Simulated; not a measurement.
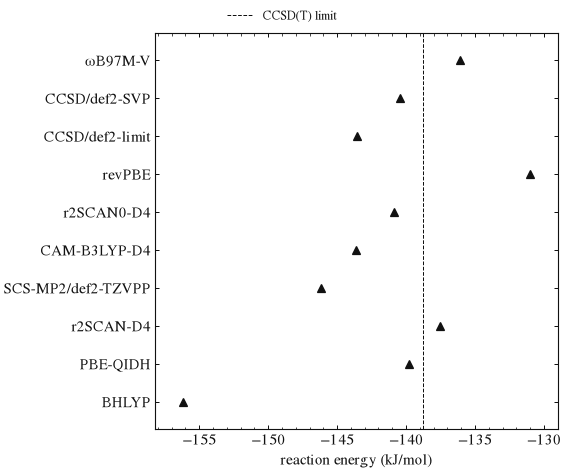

Electronic reaction energy of C₂H₁₀OSi₂ (O[SiH2]CC[SiH3]) + AlH₃O ([OH][AlH2]) → AlSiH₅O₂ (O[SiH2][O][AlH2]) + C₂H₈Si (CC[SiH3]) (SMILES in brackets) at several levels (functionals in def2-TZVPP unless a basis is named), isolated molecules at PBE0-D4 triple-zeta geometries, minima by their frequencies, no zero-point or thermal terms. The line is frozen-core CCSD(T) at the basis limit (MP2 extrapolated from triple and quadruple zeta, plus CCSD(T) less MP2 in a smaller set). PBE-QIDH holds a correlation term that converges slowly with the basis, so part of the distance to the limit is basis error. No dispersion term is added to revPBE, PBE-QIDH and BHLYP. The distance of CCSD/def2-SVP and SCS-MP2/def2-TZVPP to the limit includes basis error.

Which level comes closest to the line (CCSD(T) limit), and which misses most?

Answer. Closest PBE-QIDH (−139.8 kJ/mol), against −138.8 kJ/mol; farthest BHLYP (−156.2 kJ/mol).

What do zero-point energy and temperature add?

Answer. Zero-point change 3.0 kJ/mol; at 298.15 K and 1 bar the CCSD(T) limit plus thermal terms gives an enthalpy of reaction of −134.7 and a free energy of −143.9 kJ/mol (harmonic PBE0-D4 modes, ideal gas).

Known limits of this run: one conformer of each flexible molecule.
